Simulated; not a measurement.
**ClF2H3O3W: density, localisation and related maps**

```xyz
10

O    -0.8019   -1.4579   -0.5583
W    -0.0966    0.1496    0.0593
O     0.8929   -0.7244    1.3855
O     1.3030    0.1021   -1.1611
F    -1.7050    0.2873    1.0108
F     0.4289    1.6907    0.9956
Cl   -1.1247    1.5813   -1.4866
H    -1.6133   -1.8661   -0.2427
H     1.3906   -0.2311    2.0459
H     1.3261    0.4686   -2.0484
```

Geometry: PBE0-D4/def2-TZVP; core potentials replace the inner electrons of W.

Theory: RKS PBE0-D4/def2-TZVPP.

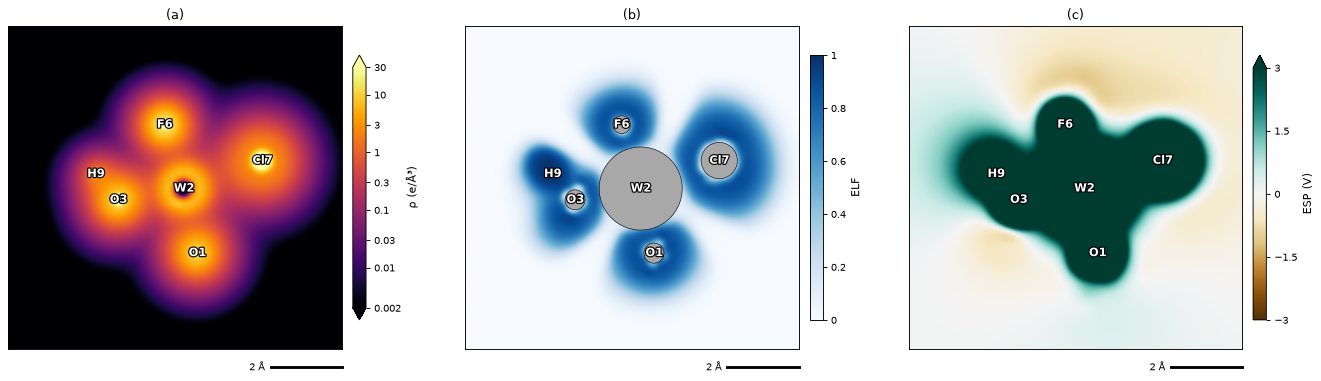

Figure 1. (a) electron density; (b) ELF; (c) electrostatic potential on the plane of atoms W2, O3 and H9. Grey discs cover the atomic cores in the ELF map.

> What does the map show?

The section cuts through O, W, F, Cl and H sites. W–O (1.86 Å): ρ is about 1.2 e/Å³ halfway; the ELF peaks at about 0.85 in the valence shell of O, 0.5 Å from its nucleus, and drops to about 0.30 between the two atoms. W–F (1.88 Å): the density is about 1.1 e/Å³ at the midpoint; the ELF peaks at about 0.80 in the valence shell of F, 0.5 Å from its nucleus, and drops to about 0.25 between the two atoms. W–Cl (2.34 Å): ρ at the midpoint is about 0.68 e/Å³; the ELF peaks at about 0.85 in the valence shell of Cl, 0.8 Å from its nucleus, and is about 0.45 at the midpoint. O–H (0.96 Å): ρ is about 3.8 e/Å³ halfway; the ELF climbs to about 1 towards the hydrogen, as it does in any bond to H; a covalent bond by its length. In this plane, outside the dense part of the molecule, the potential is most negative (−1.1 V) near F6.

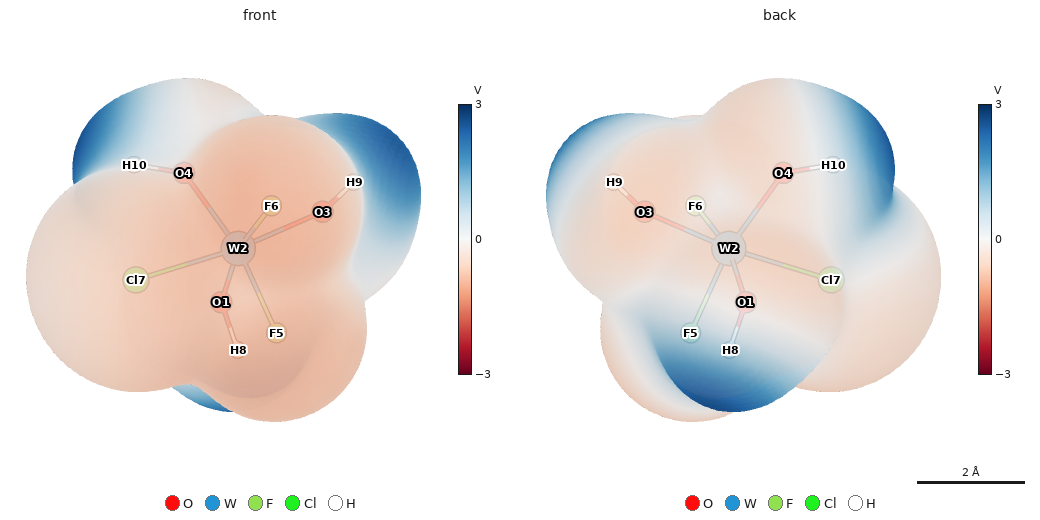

Figure 2. The electrostatic potential painted on the density surface at 0.001 e/bohr³, seen from the front and from behind; the colour scale runs from red (negative) to blue (positive).

> Where is the surface potential most negative and most positive?

The most negative region (about −1.0 V) lies over F5 and F6, the most positive (about +2.6 V) over H8 and H10.

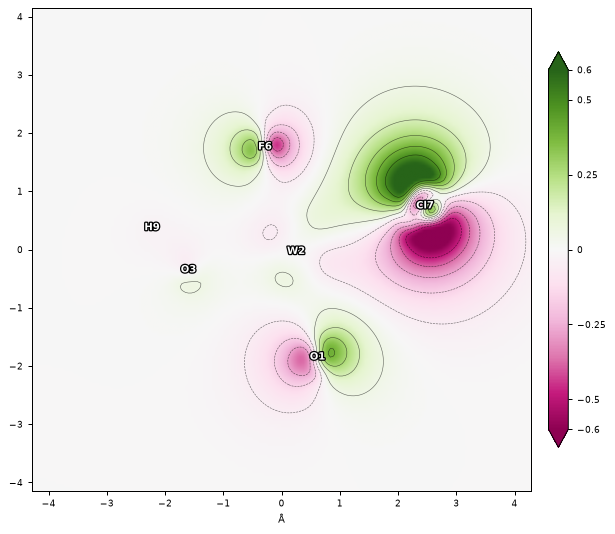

Figure 3. The HOMO−1 on the plane of atoms W2, O3 and H9 (values in Å⁻³ᐟ²; the overall sign is arbitrary).

> Where does this orbital lie, and at what energy?

It lies mainly on Cl7 (about 80 %) and O1 (about 5 %); largely a lone pair of Cl7. Its energy is −9.00 eV.

The PBE0-D4/def2-TZVPP single point behind this (10 atoms in its input) took 9.5 s on 2 threads (processor not recorded). Launch command: `dft run in.yaml --threads 2 --pin off --events-out ev --progress --plain --max-ram 32768MiB --backend cpu`. The program was a development build.
